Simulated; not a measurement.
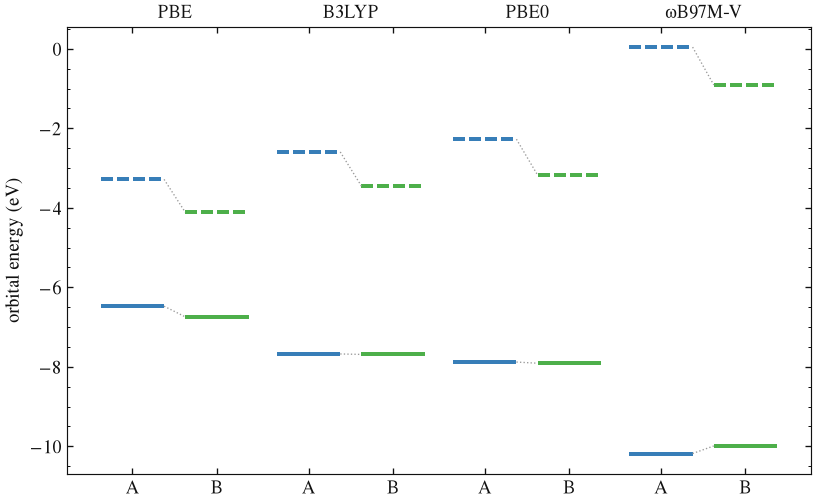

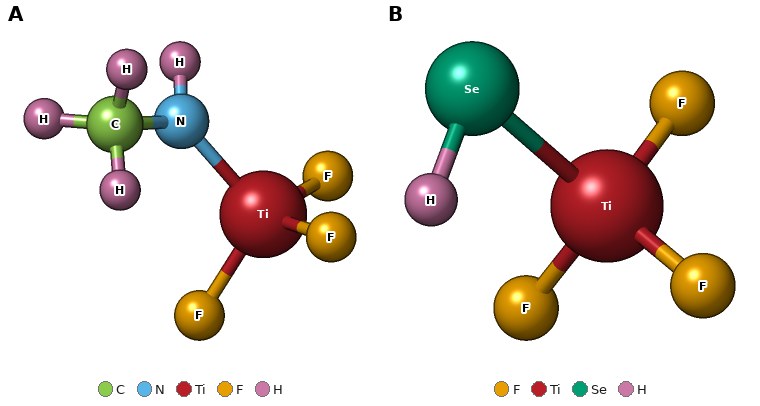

One change: A, CH₄F₃NTi (SMILES C[NH][Ti]([F])([F])[F]), becomes B, TiHSeF₃ (SMILES [F][Ti]([F])([F])[SeH]). CH₄N (bound through N) on Ti is replaced by SeH. HOMO (solid) and LUMO (dashed) computed in def2-TZVPP at PBE0-D4/def2-TZVP geometries, both minima by their frequencies, gas phase. Empty levels above zero depend strongly on the basis.

> What does the change do to HOMO and LUMO?

PBE: the HOMO falls by 0.27 eV, the LUMO falls by 0.83 eV, and the separation goes from 3.19 to 2.63 eV. B3LYP: the HOMO hardly moves, the LUMO falls by 0.86 eV, and the separation goes from 5.08 to 4.24 eV. PBE0: the HOMO falls by 0.03 eV, the LUMO falls by 0.90 eV, and the separation goes from 5.61 to 4.73 eV. ωB97M-V: the HOMO rises by 0.19 eV, the LUMO falls by 0.95 eV, and the separation goes from 10.22 to 9.08 eV.

> Do the functionals agree on the effect?

Not on every direction; the HOMO shift lies between −0.27 and 0.19 eV and the LUMO shift between −0.95 and −0.83 eV, while the separations themselves differ by up to 7.0 eV between functionals.
